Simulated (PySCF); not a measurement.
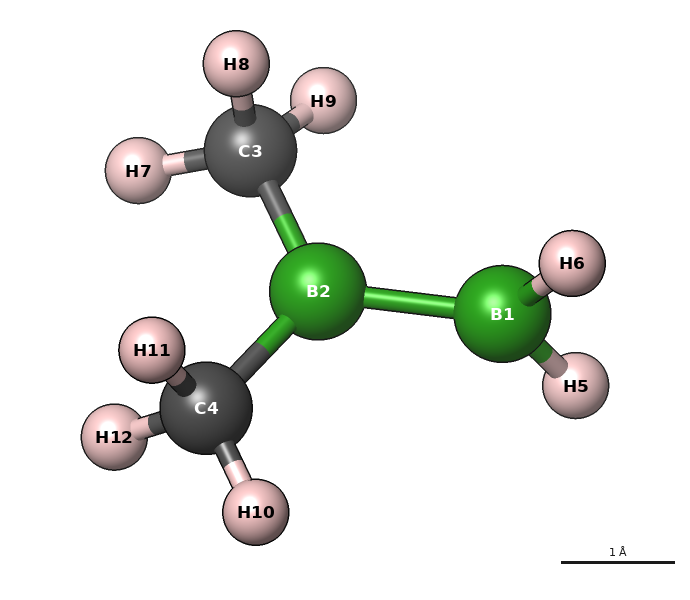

Orthographic view with a scale bar. The computed structure is the end point of a PBE0-D3(BJ)/def2-SVP optimisation. No frequency run is at hand to confirm it as a minimum.

Reconstruct the coordinates (Å) as seen: x to the right, y up, z towards the viewer, origin at the mean of the atomic positions.

```xyz
12
C2H8B2
B    1.77  -0.24   0.15
B    0.13  -0.04  -0.04
C   -0.48   1.22  -0.78
C   -0.87  -1.08   0.61
H    2.42  -0.88  -0.65
H    2.39   0.21   1.09
H   -1.47   1.04  -1.21
H   -0.60   1.99   0.00
H    0.18   1.66  -1.55
H   -0.43  -2.01   1.00
H   -1.35  -0.56   1.46
H   -1.69  -1.34  -0.08
```

Timing: the PBE0-D3(BJ)/def2-SVP geometry optimisation behind this (12 atoms in its input) took 15 s (wall time) on one thread of Arm Neoverse N1, with a peak memory of 0.4 GiB. The host was shared with other jobs, which can slow a run.
